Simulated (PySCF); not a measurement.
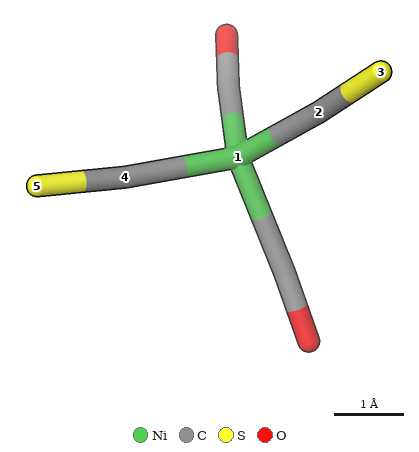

This is the input geometry for a relaxation of NiC4S2O2. The picture is a stick view, seen from a free direction.

The start comes from GFN2-xTB. Its atoms were then displaced at random by about 0.03 Å.

Method: PySCF, PBE0-D3(BJ)/def2-SVP geometry optimisation, gas phase.

```xyz
9

Ni   -0.0279   -0.0716   -0.0449
C    -0.0669   -0.0200    1.7666
S    -0.0059   -0.0249    3.2765
C     1.7535   -0.0072   -0.6248
S     3.1237   -0.0566   -1.0501
C    -0.9156    1.5104   -0.6630
O    -1.3742    2.4368   -1.0325
C    -0.8916   -1.4497   -0.6754
O    -1.4624   -2.3866   -0.9781
```

> Where does the relaxation end?

The atom that moves furthest after the best rigid fit is C4 (0.10 Å). By element the largest moves are C 0.10 Å, O 0.07 Å, Ni 0.06 Å, S 0.03 Å. Near-neighbour distances that change, for instance: C4–S5 1.436 → 1.542 Å, Ni1–C6 1.916 → 1.823 Å, Ni1–C4 1.874 → 1.787 Å, Ni1–C8 1.744 → 1.824 Å. Bond angles that change, for instance: Ni1–C8–O9 174.2° → 178.1°, C4–Ni1–C8 112.7° → 109.4°, C2–Ni1–C6 106.8° → 110.0°. After 9 geometry steps the energy has fallen by 64.0 kJ/mol.

Final geometry:

```xyz
9

Ni   -0.0320   -0.0118   -0.0215
C    -0.0515   -0.0099    1.7666
S    -0.0020   -0.0106    3.3081
C     1.6542   -0.0311   -0.6140
S     3.1264   -0.0360   -1.0723
C    -0.8633    1.4819   -0.6551
O    -1.3496    2.4354   -1.0399
C    -0.9149   -1.4765   -0.6549
O    -1.4347   -2.4108   -1.0427
```

The end point in the same view:

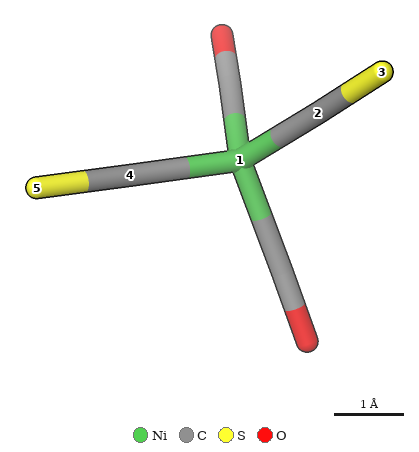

Time and hardware: the PBE0-D3(BJ)/def2-SVP geometry optimisation behind this (9 atoms in its input) took 4 min (wall time) on one thread of Arm Neoverse N1, with a peak memory of 0.63 GiB. The host was shared, so the time is rough.
